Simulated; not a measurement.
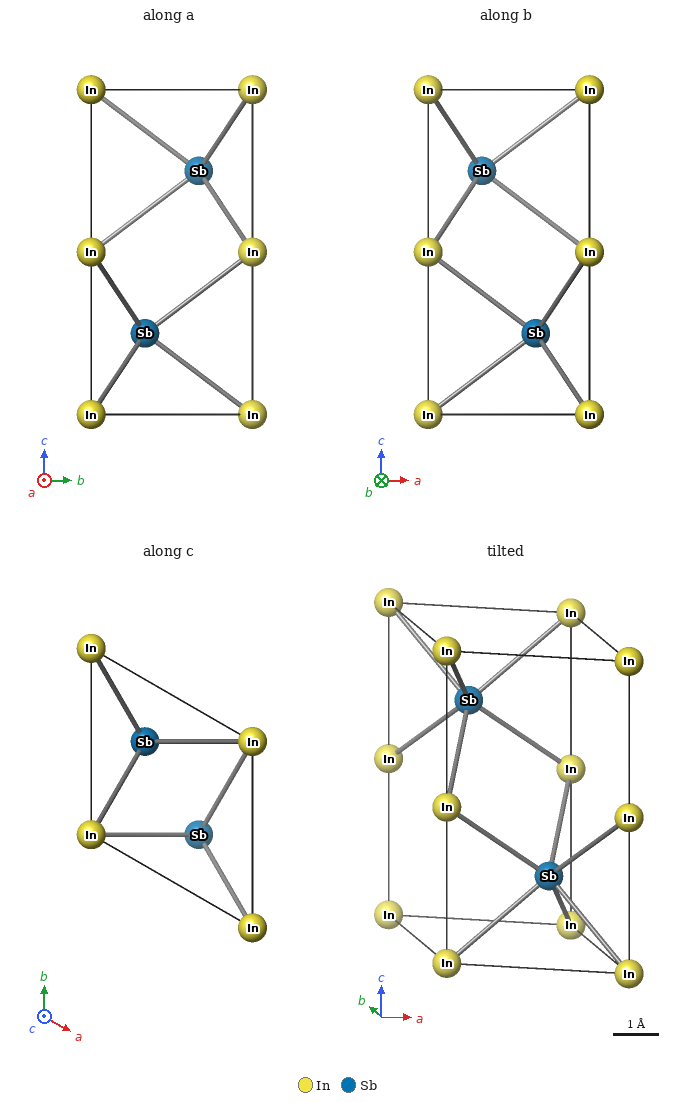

The crystal in a ball-and-stick representation, seen along the a axis, along the b axis, along the c axis and slightly off an axis. The parallelepiped is the conventional unit cell.

Lattice parameters: a = 4.2266 Å, b = 4.2266 Å, c = 7.3709 Å, α = 90.000°, β = 90.000°, γ = 120.000°.

> From the views, write a CIF in P1 with every atom of the cell.

```cif
data_structure
_symmetry_space_group_name_H-M 'P 1'
_symmetry_Int_Tables_number 1
_cell_length_a 4.2266
_cell_length_b 4.2266
_cell_length_c 7.3709
_cell_angle_alpha 90.000
_cell_angle_beta 90.000
_cell_angle_gamma 120.000
_cell_volume 114.04
loop_
_atom_site_label
_atom_site_type_symbol
_atom_site_fract_x
_atom_site_fract_y
_atom_site_fract_z
_atom_site_occupancy
In1 In 0.0000 0.0000 0.5000 1
In2 In 0.0000 0.0000 0.0000 1
Sb1 Sb 0.3333 0.6667 0.7500 1
Sb2 Sb 0.6667 0.3333 0.2500 1
```

The structure comes from a structure type filled with these elements by a generator (whether the compound takes this form wasn't checked). Earlier steps of the study may have refined or changed the cell and positions. It was set up as input for a calculation with the program.

Run time: the r2SCAN dynamics run behind this (16 atoms in its input) was stopped at its time limit after 7.7 min of wall time on 4 threads of Arm Neoverse N1, with a peak memory of 3.2 GiB. The host was shared, so the time is rough. The program was a development build.
